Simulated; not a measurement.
**W (fcc): from the first guess to the electronic structure**

What volume does W (fcc) take, and is it a metal or an insulator at this level? The pressure is brought towards zero step by step, and the electronic structure follows. The run doesn't test whether this is the element's stable form.

This is W in the fcc structure; at room conditions it is bcc.

Program: an electronic-structure code. Level of theory: DFT HSE06, scalar-relativistic, plane waves, PAW (the target; the first runs use scalar-relativistic PBE). These are calculated values, not measurements.

## Step 1: The starting structure

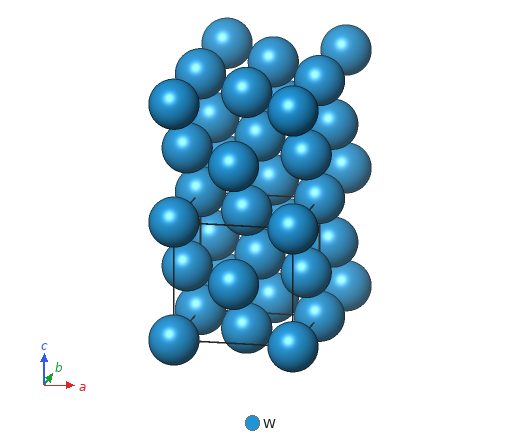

The starting structure, seen slightly off an axis (tungsten blue). 1×2×2 cells are drawn. Atoms on the faces are drawn again on the opposite ones. The cell drawn here is the conventional one.

Coordinates:

```cif
data_structure
_symmetry_space_group_name_H-M 'P 1'
_symmetry_Int_Tables_number 1
_cell_length_a 2.8152
_cell_length_b 2.8152
_cell_length_c 2.8152
_cell_angle_alpha 60.000
_cell_angle_beta 60.000
_cell_angle_gamma 60.000
_cell_volume 15.78
loop_
_atom_site_label
_atom_site_type_symbol
_atom_site_fract_x
_atom_site_fract_y
_atom_site_fract_z
_atom_site_occupancy
W1 W 0.00000 0.00000 0.00000 1
```

## Step 2: At the starting volume (PBE, 8×8×8 mesh)

Input file input.yaml:

```yaml
crystal:
  lattice:
    - [0.0, 1.9906732401, 1.9906732401]
    - [1.9906732401, 0.0, 1.9906732401]
    - [1.9906732401, 1.9906732401, 0.0]
  atoms:
    - { symbol: W, position: [0.0, 0.0, 0.0] }
basis:
  ecutwfc: 420
  ecutrho_ratio: 4
kpoints:
  mp_grid: { grid: [8, 8, 8] }
hamiltonian:
  xc: pbe
scf:
  occupations: { method: gaussian, width: 0.05 }
output:
  forces: true
  stress: true
  eigenvalues: true
```

Standard output, cut to the lines that bear on the results:

```text
Warning: RAYON_NUM_THREADS=4 ignored (pool sized by the plan → 4); use --threads N
[...]
Pseudopotentials: kind: paw
Pseudopotential: W, paw, valence charge 14, recommended cutoff 420 eV (normal), W.paw
Functional definition: PBE
[...]
Crystal: 1 atoms, lattice volume = 15.777 Å³
Basis set: ecut = 420 eV, 331 PW (Γ), exchange–correlation on 40×40×40 points (8 copies of the dense FFT grid, shifted against one another)
Bands: 11, of which v1, the nominal top of the filled ones, is band 7 counted from 1 (6 counted from 0)
Symmetry: 48 space group operations
Space group: Fm-3m (ITA 225), of the structure as read, at distance tolerance 2.5e-5 Å
k-points: 29 of 512
[...]
SCF iter   1: F=—  HF=-10384.322404 eV  |F-HF|=—  |Δ(HF+E_count)|=         —  Δρ=2.66e-3  dr2=6.99e-4  ethr=1.77e-3  ⟨swp⟩=5.3  Hψ=1733  notcnv=0
[...]
SCF iter   6: F=-10384.321952 eV  HF=-10384.321952 eV  |F-HF|=1.09e-11  |Δ(HF+E_count)|=  1.55e-10  Δρ=3.76e-7  dr2=4.09e-12  ethr=1.05e-11  ⟨swp⟩=1.8  Hψ=1043  notcnv=0
[...]
SCF converged after 6 iterations
Free energy (F): -10384.321952 eV
[...]
E sigma→0 (E₀):  -10384.320423 eV
Entropy (-TS):   -0.003057 eV (-3.057 meV/atom)
Fermi energy:    22.162721 eV
[...]
--- Forces (eV/Å), atoms counted from 1 ---
  atom   1  W      0.00000000     0.00000000     0.00000000
[...]
--- Stress (GPa, compression-positive) ---
       13.345603       0.000000       0.000000
        0.000000      13.345603       0.000000
       -0.000000      -0.000000      13.345603
  P = ⅓ Tr σ = 13.3456 GPa (133.456 kbar)
--- Band table (eV; the first three rows and the last of 29) ---
  k-point 0: bands = ["-51.2731", "-14.8857", "-14.8857", "-14.8857", "13.0817", "21.6407", "21.6407", "21.6407", "24.9518", "24.9518", "35.0975"]
[...]
```

It took 0.23 s on 4 threads of an Arm CPU, shared host; peak memory 0.25 GiB.

This gives: volume 15.777 Å³/atom, pressure 13.35 GPa, a metal on this mesh.

## Step 3: Next volume: 17.181 Å³/atom (PBE, 8×8×8 mesh)

input.yaml, as its differences from that of step 2:

```diff
@@ -2,5 +2,5 @@
   lattice:
-    - [0.0, 1.9906732401, 1.9906732401]
-    - [1.9906732401, 0.0, 1.9906732401]
-    - [1.9906732401, 1.9906732401, 0.0]
+    - [0.0, 2.0480412894, 2.0480412894]
+    - [2.0480412894, 0.0, 2.0480412894]
+    - [2.0480412894, 2.0480412894, 0.0]
   atoms:
```

Standard output, cut to the lines that bear on the results:

```text
Warning: RAYON_NUM_THREADS=4 ignored (pool sized by the plan → 4); use --threads N
[...]
Pseudopotentials: kind: paw
Pseudopotential: W, paw, valence charge 14, recommended cutoff 420 eV (normal), W.paw
Functional definition: PBE
[...]
Crystal: 1 atoms, lattice volume = 17.181 Å³
Basis set: ecut = 420 eV, 331 PW (Γ), exchange–correlation on 40×40×40 points (8 copies of the dense FFT grid, shifted against one another)
Bands: 11, of which v1, the nominal top of the filled ones, is band 7 counted from 1 (6 counted from 0)
Symmetry: 48 space group operations
Space group: Fm-3m (ITA 225), of the structure as read, at distance tolerance 2.6e-5 Å
k-points: 29 of 512
[...]
SCF iter   1: F=—  HF=-10384.325746 eV  |F-HF|=—  |Δ(HF+E_count)|=         —  Δρ=2.08e-3  dr2=4.02e-4  ethr=1.77e-3  ⟨swp⟩=5.1  Hψ=1720  notcnv=0
[...]
SCF iter   6: F=-10384.325494 eV  HF=-10384.325494 eV  |F-HF|=7.28e-12  |Δ(HF+E_count)|=  7.37e-10  Δρ=2.03e-7  dr2=1.26e-12  ethr=1.94e-11  ⟨swp⟩=1.7  Hψ=1008  notcnv=0
[...]
SCF converged after 6 iterations
Free energy (F): -10384.325494 eV
[...]
E sigma→0 (E₀):  -10384.324164 eV
Entropy (-TS):   -0.002661 eV (-2.661 meV/atom)
Fermi energy:    20.125058 eV
[...]
--- Forces (eV/Å), atoms counted from 1 ---
  atom   1  W     -0.00000000    -0.00000000    -0.00000000
[...]
--- Stress (GPa, compression-positive) ---
      -11.086784       0.000000       0.000000
       -0.000000     -11.086784       0.000000
        0.000000       0.000000     -11.086784
  P = ⅓ Tr σ = -11.0868 GPa (-110.868 kbar)
--- Band table (eV; the first three rows and the last of 29) ---
  k-point 0: bands = ["-53.5094", "-17.2322", "-17.2322", "-17.2322", "11.4474", "19.6709", "19.6709", "19.6709", "22.5986", "22.5986", "32.9094"]
[...]
```

It took 0.23 s on 4 threads of an Arm CPU, shared host; peak memory 0.25 GiB.

Result: volume 17.181 Å³/atom, pressure -11.09 GPa, metallic.

## Step 4: Volume 16.462 Å³/atom (PBE, 8×8×8 mesh)

input.yaml, as its differences from that of step 3:

```diff
@@ -2,5 +2,5 @@
   lattice:
-    - [0.0, 2.0480412894, 2.0480412894]
-    - [2.0480412894, 0.0, 2.0480412894]
-    - [2.0480412894, 2.0480412894, 0.0]
+    - [0.0, 2.0190628742, 2.0190628742]
+    - [2.0190628742, 0.0, 2.0190628742]
+    - [2.0190628742, 2.0190628742, 0.0]
   atoms:
```

Standard output, cut to the lines that bear on the results:

```text
Warning: RAYON_NUM_THREADS=4 ignored (pool sized by the plan → 4); use --threads N
[...]
Pseudopotentials: kind: paw
Pseudopotential: W, paw, valence charge 14, recommended cutoff 420 eV (normal), W.paw
Functional definition: PBE
[...]
Crystal: 1 atoms, lattice volume = 16.462 Å³
Basis set: ecut = 420 eV, 331 PW (Γ), exchange–correlation on 40×40×40 points (8 copies of the dense FFT grid, shifted against one another)
Bands: 11, of which v1, the nominal top of the filled ones, is band 7 counted from 1 (6 counted from 0)
Symmetry: 48 space group operations
Space group: Fm-3m (ITA 225), of the structure as read, at distance tolerance 2.5e-5 Å
k-points: 29 of 512
[...]
SCF iter   1: F=—  HF=-10384.350524 eV  |F-HF|=—  |Δ(HF+E_count)|=         —  Δρ=1.94e-3  dr2=3.38e-4  ethr=1.77e-3  ⟨swp⟩=5.0  Hψ=1704  notcnv=0
[...]
SCF iter   6: F=-10384.350435 eV  HF=-10384.350435 eV  |F-HF|=1.82e-12  |Δ(HF+E_count)|=  9.09e-11  Δρ=4.65e-7  dr2=1.26e-11  ethr=1.77e-11  ⟨swp⟩=1.9  Hψ=1020  notcnv=0
[...]
SCF converged after 6 iterations
Free energy (F): -10384.350435 eV
[...]
E sigma→0 (E₀):  -10384.348916 eV
Entropy (-TS):   -0.003036 eV (-3.036 meV/atom)
Fermi energy:    21.120771 eV
[...]
--- Forces (eV/Å), atoms counted from 1 ---
  atom   1  W     -0.00000000    -0.00000000    -0.00000000
[...]
--- Stress (GPa, compression-positive) ---
        0.349038       0.000000      -0.000000
        0.000000       0.349038       0.000000
       -0.000000      -0.000000       0.349038
  P = ⅓ Tr σ = 0.3490 GPa (3.490 kbar)
--- Band table (eV; the first three rows and the last of 29) ---
  k-point 0: bands = ["-52.4105", "-16.0820", "-16.0820", "-16.0820", "12.2459", "20.6408", "20.6408", "20.6408", "23.7547", "23.7547", "33.9918"]
[...]
```

Wall time 0.23 s (4 threads of an Arm CPU, shared host); peak memory 0.25 GiB.

Result: volume 16.462 Å³/atom, pressure 0.35 GPa, a metal on this mesh.

## Step 5: First run at HSE06

input.yaml, as its differences from that of step 4:

```diff
@@ -11,5 +11,5 @@
 kpoints:
-  mp_grid: { grid: [8, 8, 8] }
+  mp_grid: { grid: [10, 10, 10] }
 hamiltonian:
-  xc: pbe
+  xc: hse06
 scf:
```

Standard output, cut to the lines that bear on the results:

```text
Warning: output.stress: scf.convergence.dr2_threshold = 1e-7 eV (the SCF's general default) is looser than the 1e-10 eV advised for a printed stress (1e-10 eV for each atom of the cell: 1). What an SCF threshold leaves in a stress goes as its square root, and in the free energy as the [...]
Warning: output.stress: scf.exx.energy_threshold = 1e-6 eV is looser than the 1e-8 eV advised for a stress under a hybrid functional (1e-8 eV for each atom of the cell: 1). Every SCF of the exchange loop can meet its threshold on dr2 while the loop round them stops early: no threshold on [...]
Warning: RAYON_NUM_THREADS=4 ignored (pool sized by the plan → 4); use --threads N
[...]
Pseudopotentials: kind: paw
Pseudopotential: W, paw, valence charge 14, recommended cutoff 420 eV (normal), W.paw
Functional definition: HSE06
[...]
Crystal: 1 atoms, lattice volume = 16.462 Å³
Basis set: ecut = 420 eV, 331 PW (Γ), exchange–correlation on 40×40×40 points (8 copies of the dense FFT grid, shifted against one another)
Bands: 11, of which v1, the nominal top of the filled ones, is band 7 counted from 1 (6 counted from 0)
Symmetry: 48 space group operations
[...]
Frozen-core exchange: fock
[...]
SCF iter   3: F=-10385.081427 eV  HF=-10385.081427 eV  |F-HF|=4.86e-10  |Δ(HF+E_count)|=   4.64e-9  Δρ=2.87e-6  dr2=1.06e-9  ethr=4.80e-10  ⟨swp⟩=3.0  Hψ=1227  notcnv=0  defer=1
[...]
hybrid outer 2: dexx = +4.357e-7 eV, tail = 4.55e-9 eV, Δε = 3.90e-3 eV (about 9.92e-5 eV left of the loop's levels)
hybrid SCF converged: 2 outer / 9 inner (+6 warm-up), last move |dexx| = 4.36e-7 eV, tail = 4.55e-9 eV
Stability not checked: this state was not tested for a lower state beside it, because the functional holds exact exchange (a hybrid, or Hartree-Fock), whose exchange loop this test does not read (fock_operator; see scf.lower_state_search)
Free energy (F): -10385.081427 eV
Frozen-core exchange: fock
[...]
E sigma→0 (E₀):  -10385.080144 eV
Entropy (-TS):   -0.002566 eV (-2.566 meV/atom)
Fermi energy:    21.050638 eV
[...]
--- Forces (eV/Å), atoms counted from 1 ---
  atom   1  W      0.00000000     0.00000000    -0.00000000
[...]
--- Stress (GPa, compression-positive) ---
       -5.349797       0.000000      -0.000000
        0.000000      -5.349797       0.000000
       -0.000000       0.000000      -5.349797
  P = ⅓ Tr σ = -5.3498 GPa (-53.498 kbar)
--- Band table (eV; the first three rows and the last of 47) ---
  k-point 0: bands = ["-56.5751", "-18.7356", "-18.7356", "-18.7356", "10.8516", "20.4568", "20.4568", "20.4568", "24.3170", "24.3170", "34.5353"]
[...]
```

Run time: 11 s. Hardware: 4 threads of an Arm CPU, shared host; peak memory 1.4 GiB.

Result: volume 16.462 Å³/atom, pressure -5.35 GPa, no gap.

## Step 6: Stepping to 15.875 Å³/atom

input.yaml, as its differences from that of step 5:

```diff
@@ -2,5 +2,5 @@
   lattice:
-    - [0.0, 2.0190628742, 2.0190628742]
-    - [2.0190628742, 0.0, 2.0190628742]
-    - [2.0190628742, 2.0190628742, 0.0]
+    - [0.0, 1.9947682153, 1.9947682153]
+    - [1.9947682153, 0.0, 1.9947682153]
+    - [1.9947682153, 1.9947682153, 0.0]
   atoms:
```

Standard output, cut to the lines that bear on the results:

```text
Warning: output.stress: scf.convergence.dr2_threshold = 1e-7 eV (the SCF's general default) is looser than the 1e-10 eV advised for a printed stress (1e-10 eV for each atom of the cell: 1). What an SCF threshold leaves in a stress goes as its square root, and in the free energy as the [...]
Warning: output.stress: scf.exx.energy_threshold = 1e-6 eV is looser than the 1e-8 eV advised for a stress under a hybrid functional (1e-8 eV for each atom of the cell: 1). Every SCF of the exchange loop can meet its threshold on dr2 while the loop round them stops early: no threshold on [...]
Warning: RAYON_NUM_THREADS=4 ignored (pool sized by the plan → 4); use --threads N
[...]
Pseudopotentials: kind: paw
Pseudopotential: W, paw, valence charge 14, recommended cutoff 420 eV (normal), W.paw
Functional definition: HSE06
[...]
Crystal: 1 atoms, lattice volume = 15.875 Å³
Basis set: ecut = 420 eV, 331 PW (Γ), exchange–correlation on 40×40×40 points (8 copies of the dense FFT grid, shifted against one another)
Bands: 11, of which v1, the nominal top of the filled ones, is band 7 counted from 1 (6 counted from 0)
Symmetry: 48 space group operations
[...]
hybrid outer 1: dexx = +6.204e-3 eV, tail = 1.00e-5 eV
[...]
Frozen-core exchange: fock
[...]
SCF iter   4: F=-10385.081651 eV  HF=-10385.081651 eV  |F-HF|=6.17e-10  |Δ(HF+E_count)|=   6.65e-8  Δρ=6.80e-6  dr2=5.79e-9  ethr=6.90e-11  ⟨swp⟩=3.1  Hψ=1109  notcnv=0
[...]
hybrid outer 2: dexx = +8.649e-7 eV, tail = 1.54e-8 eV, Δε = 3.74e-3 eV (about 1.70e-4 eV left of the loop's levels)
hybrid SCF converged: 2 outer / 9 inner (+6 warm-up), last move |dexx| = 8.65e-7 eV, tail = 1.54e-8 eV
Stability not checked: this state was not tested for a lower state beside it, because the functional holds exact exchange (a hybrid, or Hartree-Fock), whose exchange loop this test does not read (fock_operator; see scf.lower_state_search)
Free energy (F): -10385.081651 eV
Frozen-core exchange: fock
[...]
E sigma→0 (E₀):  -10385.080664 eV
Entropy (-TS):   -0.001974 eV (-1.974 meV/atom)
Fermi energy:    21.928134 eV
[...]
--- Forces (eV/Å), atoms counted from 1 ---
  atom   1  W     -0.00000000     0.00000000     0.00000000
[...]
--- Stress (GPa, compression-positive) ---
        5.845322      -0.000000       0.000000
       -0.000000       5.845322      -0.000000
        0.000000      -0.000000       5.845322
  P = ⅓ Tr σ = 5.8453 GPa (58.453 kbar)
--- Band table (eV; the first three rows and the last of 47) ---
  k-point 0: bands = ["-55.5955", "-17.7031", "-17.7031", "-17.7031", "11.5521", "21.2941", "21.2941", "21.2941", "25.3464", "25.3464", "35.4813"]
[...]
```

It took 11 s on 4 threads of an Arm CPU, shared host; peak memory 1.4 GiB.

Read off: volume 15.875 Å³/atom, pressure 5.85 GPa, metallic.

## Step 7: Volume 16.167 Å³/atom

input.yaml, as its differences from that of step 6:

```diff
@@ -2,5 +2,5 @@
   lattice:
-    - [0.0, 1.9947682153, 1.9947682153]
-    - [1.9947682153, 0.0, 1.9947682153]
-    - [1.9947682153, 1.9947682153, 0.0]
+    - [0.0, 2.0069204859, 2.0069204859]
+    - [2.0069204859, 0.0, 2.0069204859]
+    - [2.0069204859, 2.0069204859, 0.0]
   atoms:
```

Standard output, cut to the lines that bear on the results:

```text
Warning: output.stress: scf.convergence.dr2_threshold = 1e-7 eV (the SCF's general default) is looser than the 1e-10 eV advised for a printed stress (1e-10 eV for each atom of the cell: 1). What an SCF threshold leaves in a stress goes as its square root, and in the free energy as the [...]
Warning: output.stress: scf.exx.energy_threshold = 1e-6 eV is looser than the 1e-8 eV advised for a stress under a hybrid functional (1e-8 eV for each atom of the cell: 1). Every SCF of the exchange loop can meet its threshold on dr2 while the loop round them stops early: no threshold on [...]
Warning: RAYON_NUM_THREADS=4 ignored (pool sized by the plan → 4); use --threads N
[...]
Pseudopotentials: kind: paw
Pseudopotential: W, paw, valence charge 14, recommended cutoff 420 eV (normal), W.paw
Functional definition: HSE06
[...]
Crystal: 1 atoms, lattice volume = 16.167 Å³
Basis set: ecut = 420 eV, 331 PW (Γ), exchange–correlation on 40×40×40 points (8 copies of the dense FFT grid, shifted against one another)
Bands: 11, of which v1, the nominal top of the filled ones, is band 7 counted from 1 (6 counted from 0)
Symmetry: 48 space group operations
[...]
Frozen-core exchange: fock
[...]
SCF iter   4: F=-10385.086669 eV  HF=-10385.086669 eV  |F-HF|=9.99e-10  |Δ(HF+E_count)|=   1.25e-7  Δρ=9.15e-6  dr2=1.07e-8  ethr=1.29e-10  ⟨swp⟩=3.0  Hψ=1091  notcnv=0  defer=1
[...]
hybrid outer 2: dexx = +1.484e-6 eV, tail = 2.62e-8 eV, Δε = 4.73e-3 eV (about 2.68e-4 eV left of the loop's levels)
hybrid SCF converged: 2 outer / 9 inner (+6 warm-up), last move |dexx| = 1.48e-6 eV, tail = 2.62e-8 eV
Stability not checked: this state was not tested for a lower state beside it, because the functional holds exact exchange (a hybrid, or Hartree-Fock), whose exchange loop this test does not read (fock_operator; see scf.lower_state_search)
Free energy (F): -10385.086669 eV
Frozen-core exchange: fock
[...]
E sigma→0 (E₀):  -10385.085591 eV
Entropy (-TS):   -0.002157 eV (-2.157 meV/atom)
Fermi energy:    21.489268 eV
[...]
--- Forces (eV/Å), atoms counted from 1 ---
  atom   1  W      0.00000000     0.00000000     0.00000000
[...]
--- Stress (GPa, compression-positive) ---
       -0.200299       0.000000       0.000000
        0.000000      -0.200299      -0.000000
        0.000000      -0.000000      -0.200299
  P = ⅓ Tr σ = -0.2003 GPa (-2.003 kbar)
--- Band table (eV; the first three rows and the last of 47) ---
  k-point 0: bands = ["-56.0836", "-18.2194", "-18.2194", "-18.2194", "11.1989", "20.8669", "20.8669", "20.8669", "24.8282", "24.8282", "35.0035"]
[...]
```

Wall time 11 s (4 threads of an Arm CPU, shared host); peak memory 1.4 GiB.

In short: volume 16.167 Å³/atom, pressure -0.20 GPa, no gap.

## Step 8: The volume search in one table

```csv
step,level,mesh,relaxed,volume (Å³/atom),pressure (GPa)
2,PBE,8×8×8,nothing,15.777,13.35
3,PBE,8×8×8,nothing,17.181,-11.09
4,PBE,8×8×8,nothing,16.462,0.35
5,HSE06,10×10×10,nothing,16.462,-5.35
6,HSE06,10×10×10,nothing,15.875,5.85
7,HSE06,10×10×10,nothing,16.167,-0.20
```

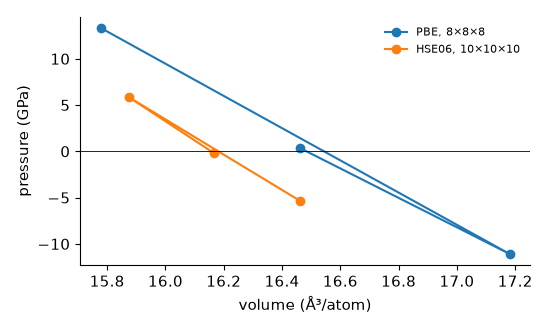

Pressure against volume, run by run.

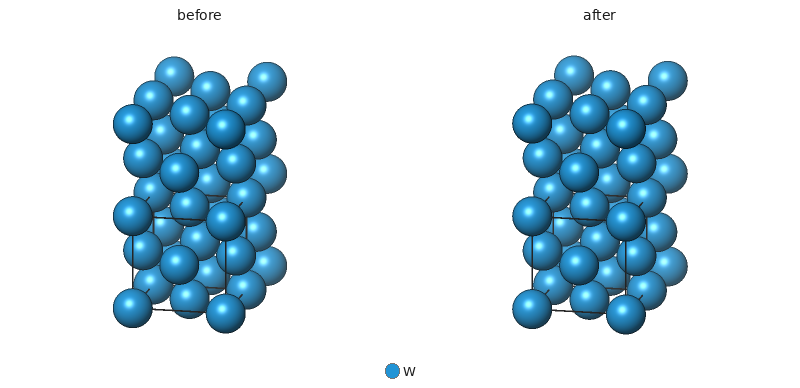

The structure before (left) and after (right), at one scale. Drawn in the start's conventional cell.

The cell before and after:

| cell as typed | before | after | change |
| --- | --- | --- | --- |
| a (Å) | 2.815 | 2.838 | +0.8 % |
| b (Å) | 2.815 | 2.838 | +0.8 % |
| c (Å) | 2.815 | 2.838 | +0.8 % |
| volume (Å³/atom) | 15.777 | 16.167 | +2.5 % |
| shortest distance (Å) | 2.815 | 2.838 | +0.8 % |
| space group | Fm-3m | Fm-3m | same |

(Continued in part 2 of 2.)
